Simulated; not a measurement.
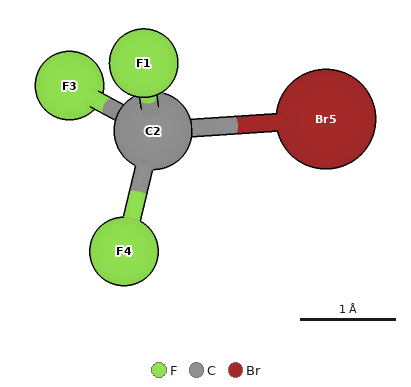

**Figure 1.** The input geometry (ball-and-stick view, seen at a tilt; atoms are numbered from 1 in the order of the input). Bond lengths as drawn: Br–C 1.96 Å and C–F 1.33 Å.

## Run report: CBrF₃ (charge +1), geometry relaxation

CBrF₃, charge +1, multiplicity 2, computed with HF/3-21G, UHF.

The geometry was optimised with HF/3-21G. Figures and captions count atoms from 1; the log counts them from 0 in places.

What the program printed
```
The last accepted step is kept in runs//last_step.txt (removed where the run ends without a failure and the disk answers)
Functional definition: HF
  name "HF"
  exchange = exact_x
  correlation = 0
647 factors; integrals over basis functions are off by at most 9.5e-5 eV
mean field evaluation 1: about -78743.7676 eV, gradient 3.9e1 eV
mean field evaluation 2: about -78743.7711 eV, gradient 3.9e1 eV
mean field evaluation 4: about -78749.4636 eV, gradient 2.0e0 eV
mean field evaluation 8: about -78749.5123 eV, gradient 2.0e-3 eV
mean field evaluation 16: about -78749.5123 eV, gradient 3.3e-6 eV
mean field evaluation 32: about -78749.5122 eV, gradient 1.3e-1 eV
mean field evaluation 64: about -78749.5123 eV, gradient 1.4e-2 eV
mean field evaluation 96: about -78749.5123 eV, gradient 9.1e-5 eV
mean field -78749.51229582 eV, -2893.9911985346 hartree, gradient 1.4e-10 eV, S^2 0.755168; 2 other end points of the search recorded, 0 dependent functions left out
the calculation of the forces begins
reference -78749.51229582 eV, -2893.9911985346 hartree; 34, 33 occupied and 25, 26 virtual orbitals, 647 factors
relax step   1: F+E_penalty+E_count = -78749.51229582 eV  Δ(F+E_penalty+E_count) = +0.000e0 eV  max|allowed force component| = 4.801e0 eV/Å  Δτ_max = 0.0000 Å  (559 SCF iters, accepted)
these checks for a lower state are left out or cut short: starts, cluster_reference, orbital_swaps, neighbouring_geometries, increment
647 factors; integrals over basis functions are off by at most 9.2e-5 eV
mean field -78749.85927911 eV, -2894.0039499354 hartree, gradient 7.4e-6 eV, S^2 0.757780; 0 other end points of the search recorded, 0 dependent functions left out
the calculation of the forces begins
reference -78749.85927911 eV, -2894.0039499354 hartree; 34, 33 occupied and 25, 26 virtual orbitals, 647 factors
relax step   2: F+E_penalty+E_count = -78749.85927911 eV  Δ(F+E_penalty+E_count) = -3.470e-1 eV  max|allowed force component| = 2.211e0 eV/Å  Δτ_max = 0.0755 Å  (44 SCF iters, accepted)
these checks for a lower state are left out or cut short: starts, cluster_reference, orbital_swaps, neighbouring_geometries, increment
647 factors; integrals over basis functions are off by at most 9.5e-5 eV
mean field -78750.09009329 eV, -2894.0124322002 hartree, gradient 2.2e-8 eV, S^2 0.771581; 0 other end points of the search recorded, 0 dependent functions left out
the calculation of the forces begins
reference -78750.09009329 eV, -2894.0124322002 hartree; 34, 33 occupied and 25, 26 virtual orbitals, 647 factors
relax step   3: F+E_penalty+E_count = -78750.09009329 eV  Δ(F+E_penalty+E_count) = -2.308e-1 eV  max|allowed force component| = 9.170e-1 eV/Å  Δτ_max = 0.1608 Å  (84 SCF iters, accepted)
these checks for a lower state are left out or cut short: starts, cluster_reference, orbital_swaps, neighbouring_geometries, increment
647 factors; integrals over basis functions are off by at most 1.1e-4 eV
mean field evaluation 128: about -78750.0793 eV, gradient 1.6e-2 eV
mean field -78750.08538720 eV, -2894.0122592546 hartree, gradient 7.6e-10 eV, S^2 0.762325; 0 other end points of the search recorded, 0 dependent functions left out
the calculation of the forces begins
reference -78750.08538720 eV, -2894.0122592546 hartree; 34, 33 occupied and 25, 26 virtual orbitals, 647 factors
relax step   4: F+E_penalty+E_count = -78750.08538720 eV  Δ(F+E_penalty+E_count) = +4.706e-3 eV  max|allowed force component| = 8.107e-1 eV/Å  Δτ_max = 0.1083 Å  (91 SCF iters, rejected (line search))
these checks for a lower state are left out or cut short: starts, cluster_reference, orbital_swaps, neighbouring_geometries, increment
647 factors; integrals over basis functions are off by at most 1.1e-4 eV
mean field -78750.12884060 eV, -2894.0138561375 hartree, gradient 1.0e-9 eV, S^2 0.769522; 0 other end points of the search recorded, 0 dependent functions left out
the calculation of the forces begins
reference -78750.12884060 eV, -2894.0138561375 hartree; 34, 33 occupied and 25, 26 virtual orbitals, 647 factors
relax step   5: F+E_penalty+E_count = -78750.12884060 eV  Δ(F+E_penalty+E_count) = -3.875e-2 eV  max|allowed force component| = 1.964e-1 eV/Å  Δτ_max = 0.0524 Å  (89 SCF iters, accepted)
these checks for a lower state are left out or cut short: starts, cluster_reference, orbital_swaps, neighbouring_geometries, increment
647 factors; integrals over basis functions are off by at most 1.1e-4 eV
mean field evaluation 160: about -78750.1318 eV, gradient 2.1e-5 eV
mean field -78750.13177455 eV, -2894.0139639582 hartree, gradient 9.4e-6 eV, S^2 0.768464; 0 other end points of the search recorded, 0 dependent functions left out
the calculation of the forces begins
reference -78750.13177455 eV, -2894.0139639582 hartree; 34, 33 occupied and 25, 26 virtual orbitals, 647 factors
relax step   6: F+E_penalty+E_count = -78750.13177455 eV  Δ(F+E_penalty+E_count) = -2.934e-3 eV  max|allowed force component| = 7.801e-2 eV/Å  Δτ_max = 0.0215 Å  (51 SCF iters, accepted)
these checks for a lower state are left out or cut short: starts, cluster_reference, orbital_swaps, neighbouring_geometries, increment
647 factors; integrals over basis functions are off by at most 1.1e-4 eV
mean field -78750.13206020 eV, -2894.0139744556 hartree, gradient 5.0e-6 eV, S^2 0.768057; 0 other end points of the search recorded, 0 dependent functions left out
the calculation of the forces begins
reference -78750.13206020 eV, -2894.0139744556 hartree; 34, 33 occupied and 25, 26 virtual orbitals, 647 factors
relax step   7: F+E_penalty+E_count = -78750.13206020 eV  Δ(F+E_penalty+E_count) = -2.857e-4 eV  max|allowed force component| = 1.922e-2 eV/Å  Δτ_max = 0.0055 Å  (43 SCF iters, accepted)
these checks for a lower state are left out or cut short: starts, cluster_reference, orbital_swaps, neighbouring_geometries, increment
647 factors; integrals over basis functions are off by at most 1.1e-4 eV
mean field -78750.13200212 eV, -2894.0139723213 hartree, gradient 7.2e-6 eV, S^2 0.768140; 0 other end points of the search recorded, 0 dependent functions left out
the calculation of the forces begins
reference -78750.13200212 eV, -2894.0139723213 hartree; 34, 33 occupied and 25, 26 virtual orbitals, 647 factors
relax step   8: F+E_penalty+E_count = -78750.13200212 eV  Δ(F+E_penalty+E_count) = +5.808e-5 eV  max|allowed force component| = 1.417e-2 eV/Å  Δτ_max = 0.0056 Å  (43 SCF iters, rejected (line search))
these checks for a lower state are left out or cut short: starts, cluster_reference, orbital_swaps, neighbouring_geometries, increment
647 factors; integrals over basis functions are off by at most 1.1e-4 eV
mean field evaluation 192: about -78750.1321 eV, gradient 9.3e-6 eV
mean field -78750.13209552 eV, -2894.0139757537 hartree, gradient 9.3e-6 eV, S^2 0.768215; 0 other end points of the search recorded, 0 dependent functions left out
the calculation of the forces begins
reference -78750.13209552 eV, -2894.0139757537 hartree; 34, 33 occupied and 25, 26 virtual orbitals, 647 factors
relax step   9: F+E_penalty+E_count = -78750.13209552 eV  Δ(F+E_penalty+E_count) = -3.532e-5 eV  max|allowed force component| = 1.046e-2 eV/Å  Δτ_max = 0.0028 Å  (44 SCF iters, accepted)
these checks for a lower state are left out or cut short: starts, cluster_reference, orbital_swaps, neighbouring_geometries, increment
647 factors; integrals over basis functions are off by at most 1.1e-4 eV
mean field -78750.13209218 eV, -2894.0139756309 hartree, gradient 9.0e-6 eV, S^2 0.768137; 0 other end points of the search recorded, 0 dependent functions left out
the calculation of the forces begins
reference -78750.13209218 eV, -2894.0139756309 hartree; 34, 33 occupied and 25, 26 virtual orbitals, 647 factors
relax step  10: F+E_penalty+E_count = -78750.13209218 eV  Δ(F+E_penalty+E_count) = +3.341e-6 eV  max|allowed force component| = 4.220e-3 eV/Å  Δτ_max = 0.0014 Å  (44 SCF iters, rejected (line search))
these checks for a lower state are left out or cut short: starts, cluster_reference, orbital_swaps, neighbouring_geometries, increment
647 factors; integrals over basis functions are off by at most 1.1e-4 eV
mean field -78750.13210129 eV, -2894.0139759658 hartree, gradient 9.2e-6 eV, S^2 0.768135; 0 other end points of the search recorded, 0 dependent functions left out
the calculation of the forces begins
reference -78750.13210129 eV, -2894.0139759658 hartree; 34, 33 occupied and 25, 26 virtual orbitals, 647 factors
relax step  11: F+E_penalty+E_count = -78750.13210129 eV  Δ(F+E_penalty+E_count) = -5.773e-6 eV  max|allowed force component| = 2.975e-3 eV/Å  Δτ_max = 0.0004 Å  (44 SCF iters, accepted)
647 factors; integrals over basis functions are off by at most 1.1e-4 eV
mean field evaluation 224: about -78750.1258 eV, gradient 1.1e0 eV
mean field evaluation 256: about -78748.7679 eV, gradient 6.0e-1 eV
mean field evaluation 288: about -78750.1171 eV, gradient 5.5e-1 eV
mean field evaluation 320: about -78750.1259 eV, gradient 5.3e-2 eV
```

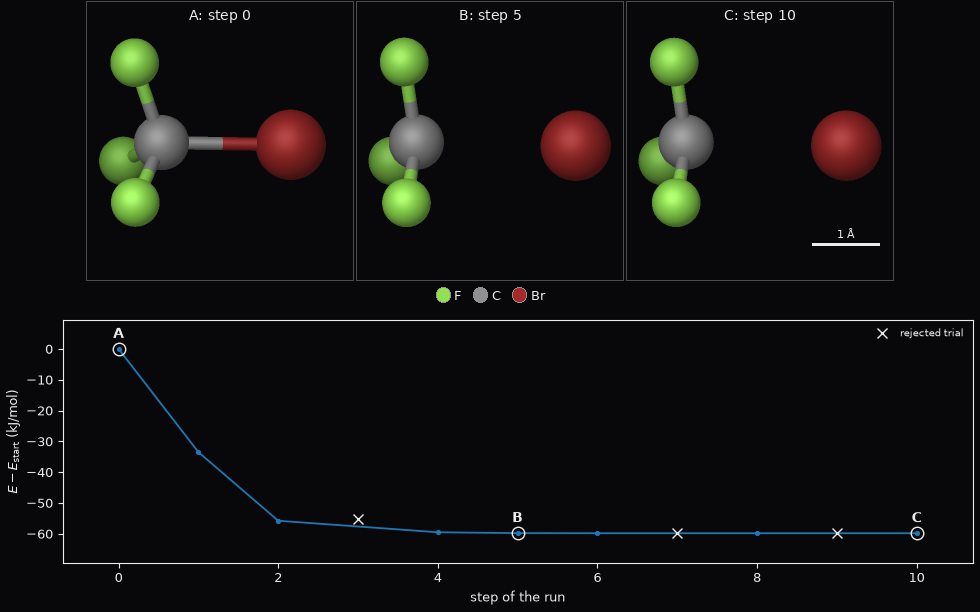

**Figure 2.** Frames of the relaxation (ball-and-stick view, seen at a tilt) above the curves, on which the letters mark them (the first geometry is step 0 here and step 1 in the log).

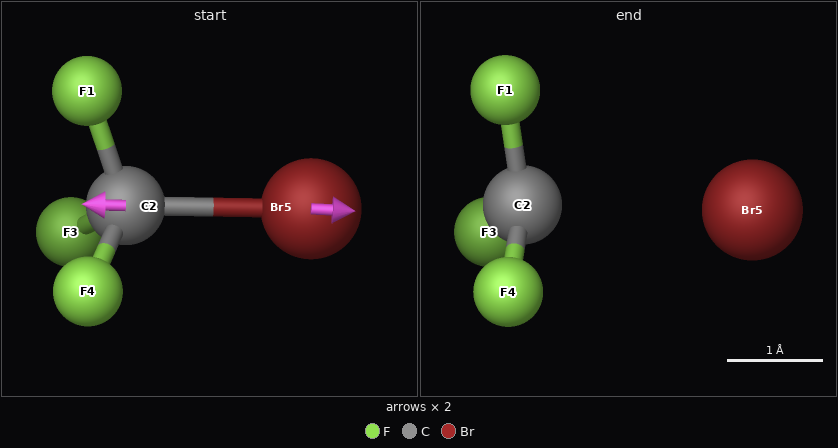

**Figure 3.** Before (left) and after (right) the relaxation, at one scale (ball-and-stick view, seen at a tilt). The pink arrows give the displacements, magnified 2 times. The energy falls by 59.8 kJ/mol in 10 geometry steps. Largest force component: 4.8 eV/Å at the start, 0.003 eV/Å at the end. The line search rejected the trial steps at points 3, 7, 9 (counted from 0) and went back. The largest moves after the best rigid fit, 0.24 Å, are those of C2 and Br5. By element the largest moves are Br 0.24 Å, C 0.23 Å, F 0.01 Å. Among the contacts that change: C2–Br5 1.961 → 2.430 Å, C2–F3 1.335 → 1.280 Å. Among the angles that change: F1–C2–F3 108.7° → 116.7°. (Atoms are counted from 1 in the order of the input.)

```
mean field -78750.13210129 eV, -2894.0139759658 hartree, gradient 9.2e-6 eV, S^2 0.768135; 5 other end points of the search recorded, 0 dependent functions left out
the calculation of the forces begins
reference -78750.13210129 eV, -2894.0139759658 hartree; 34, 33 occupied and 25, 26 virtual orbitals, 647 factors
Total energy: -78750.13210129 eV, -2894.0139759658 hartree
Atom 0 at     0.036113     0.048276     1.388198 Å, force     0.000986     0.000322    -0.000390 eV/Å
Atom 1 at     0.121124    -0.287721     0.155817 Å, force    -0.002975    -0.000539     0.001751 eV/Å
Atom 2 at    -0.715751    -1.161818    -0.261889 Å, force     0.000832     0.000074    -0.000729 eV/Å
Atom 3 at     1.293830    -0.313262    -0.359798 Å, force     0.000663     0.000388    -0.000586 eV/Å
Atom 4 at    -0.735315     1.714536    -0.922309 Å, force     0.000494    -0.000245    -0.000046 eV/Å
Dipole moment:     0.052890    -0.137558     0.076779 e Å
```

Trajectory as extended XYZ (Å, eV, eV/Å), 11 frames, from step=1 to step=11
```
5
Properties=species:S:1:pos:R:3:forces:R:3 step=1 energy=-78749.51230
F     0.0384    0.0521    1.3774   -0.3945   0.7491  -1.1022
C     0.0415   -0.0951    0.0508    1.9660  -4.8012   2.6252
F    -0.7098   -1.1522   -0.2647   -0.0120   1.3647  -0.2628
F     1.2933   -0.3237   -0.3519   -0.9779   1.1049  -0.3647
Br   -0.6635    1.5189   -0.8115   -0.5815   1.5825  -0.8956
5
Properties=species:S:1:pos:R:3:forces:R:3 step=2 energy=-78749.85928
F     0.0280    0.0701    1.3888   -0.0617  -0.0506  -0.9218
C     0.0609   -0.1578    0.0880    0.9674  -2.2108   1.1805
F    -0.7307   -1.1509   -0.2760    0.4536   0.7788   0.2092
F     1.2931   -0.2868   -0.3789   -0.8480   0.2340   0.2148
Br   -0.6514    1.5254   -0.8219   -0.5113   1.2486  -0.6827
5
Properties=species:S:1:pos:R:3:forces:R:3 step=3 energy=-78750.09009
F     0.0374    0.0383    1.3935   -0.1172   0.2374  -0.3742
C     0.0867   -0.2254    0.1258    0.6188  -0.9170   0.3905
F    -0.7137   -1.1706   -0.2550    0.0152   0.4505  -0.0838
F     1.2893   -0.3011   -0.3667   -0.4747   0.2331   0.0453
Br   -0.6997    1.6588   -0.8977   -0.0421  -0.0041   0.0221
5
Properties=species:S:1:pos:R:3:forces:R:3 step=4 energy=-78750.08539 accepted=F
F     0.0254    0.0695    1.3839    0.2311  -0.4658   0.0841
C     0.1339   -0.3130    0.1686   -0.5719   0.8107  -0.3339
F    -0.7298   -1.1460   -0.2735    0.3105  -0.3379   0.2585
F     1.2893   -0.2907   -0.3743    0.2190  -0.4432   0.2252
Br   -0.7189    1.6802   -0.9046   -0.1888   0.4362  -0.2339
5
Properties=species:S:1:pos:R:3:forces:R:3 step=5 energy=-78750.12884
F     0.0349    0.0490    1.3857   -0.0033   0.0764   0.0034
C     0.1137   -0.2666    0.1437   -0.0195  -0.1964   0.1529
F    -0.7156   -1.1589   -0.2615   -0.0335   0.0277  -0.0630
F     1.2937   -0.3140   -0.3592    0.0591   0.0629  -0.0730
Br   -0.7267    1.6905   -0.9086   -0.0029   0.0294  -0.0203
5
Properties=species:S:1:pos:R:3:forces:R:3 step=6 energy=-78750.13178
F     0.0347    0.0486    1.3892    0.0307  -0.0252  -0.0780
C     0.1198   -0.2845    0.1540   -0.0280  -0.0126   0.0220
F    -0.7175   -1.1620   -0.2616    0.0738   0.0441   0.0166
F     1.2942   -0.3102   -0.3622   -0.0670  -0.0207   0.0458
Br   -0.7312    1.7081   -0.9194   -0.0094   0.0145  -0.0064
5
Properties=species:S:1:pos:R:3:forces:R:3 step=7 energy=-78750.13206
F     0.0353    0.0482    1.3878    0.0171   0.0045   0.0124
C     0.1212   -0.2870    0.1553   -0.0192   0.0086   0.0024
F    -0.7162   -1.1612   -0.2613    0.0048  -0.0153  -0.0145
F     1.2939   -0.3123   -0.3605    0.0013  -0.0084   0.0056
Br   -0.7342    1.7123   -0.9212   -0.0040   0.0106  -0.0059
5
Properties=species:S:1:pos:R:3:forces:R:3 step=8 energy=-78750.13200 accepted=F
F     0.0362    0.0506    1.3870   -0.0007  -0.0107   0.0027
C     0.1221   -0.2873    0.1550   -0.0067  -0.0013   0.0040
F    -0.7160   -1.1599   -0.2637    0.0021  -0.0061   0.0090
F     1.2958   -0.3170   -0.3580   -0.0053   0.0142  -0.0080
Br   -0.7381    1.7135   -0.9203    0.0106   0.0039  -0.0077
5
Properties=species:S:1:pos:R:3:forces:R:3 step=9 energy=-78750.13210
F     0.0360    0.0479    1.3883    0.0040   0.0049  -0.0062
C     0.1211   -0.2874    0.1556   -0.0079  -0.0093   0.0105
F    -0.7158   -1.1620   -0.2615    0.0044   0.0056  -0.0053
F     1.2939   -0.3131   -0.3599   -0.0017   0.0021  -0.0007
Br   -0.7352    1.7146   -0.9224    0.0013  -0.0033   0.0018
5
Properties=species:S:1:pos:R:3:forces:R:3 step=10 energy=-78750.13209 accepted=F
F     0.0362    0.0490    1.3878   -0.0010  -0.0037   0.0019
C     0.1213   -0.2875    0.1556    0.0016   0.0004  -0.0010
F    -0.7158   -1.1613   -0.2625   -0.0004  -0.0026   0.0033
F     1.2944   -0.3143   -0.3593   -0.0032   0.0042  -0.0016
Br   -0.7360    1.7141   -0.9216    0.0030   0.0016  -0.0025
5
Properties=species:S:1:pos:R:3:forces:R:3 step=11 energy=-78750.13210
F     0.0361    0.0483    1.3882    0.0010   0.0003  -0.0004
C     0.1211   -0.2877    0.1558   -0.0030  -0.0005   0.0018
F    -0.7158   -1.1618   -0.2619    0.0008   0.0001  -0.0007
F     1.2938   -0.3133   -0.3598    0.0007   0.0004  -0.0006
Br   -0.7353    1.7145   -0.9223    0.0005  -0.0002   0.0000
```

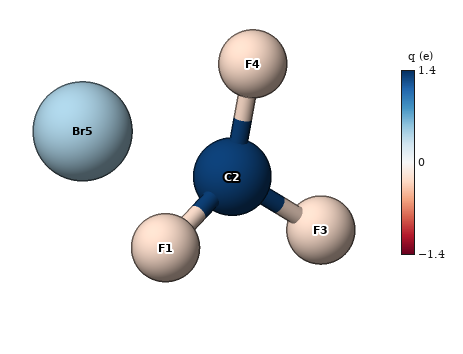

**Figure 4.** Mulliken charges, as the colour of each atom (ball-and-stick view, seen at a tilt; atoms are numbered from 1 in the order of the input; Mulliken charges depend strongly on the basis). By element: F −0.25, C +1.31 and Br +0.44 e.

The run was set up as follows.

The input
```yaml
crystal:
  periodic: [false, false, false]
  atoms:
    - symbol: F
      position_ang: [0.038448, 0.052054, 1.377352]
    - symbol: C
      position_ang: [0.041541, -0.095088, 0.050809]
    - symbol: F
      position_ang: [-0.709753, -1.152154, -0.264699]
    - symbol: F
      position_ang: [1.293311, -0.323673, -0.351927]
    - symbol: Br
      position_ang: [-0.663546, 1.518871, -0.811515]
basis:
  gaussian:
    orbitals: 3-21G.json
total_charge: 1
magnetization:
  spin_polarized: true
  initial_magnetization: 1
hamiltonian:
  xc: hf
relax: {}
```

Run as:
```bash
dft run job.yaml --threads 1 --pin off --max-ram 3480MiB --events-out events.jsonl --progress --plain --runs-dir runs
```

Summary

- outcome: converged
- total energy: −2894.013976 hartree
- basis functions: 59
- largest force: 0.003 eV/Å
- ⟨S²⟩: 0.768
- SCF solution under orbital rotations: stable
- hardware: 1 thread of Arm Neoverse V2, 24 GiB of memory available, shared host
- wall time: 30 s
- peak memory: 0.23 GiB
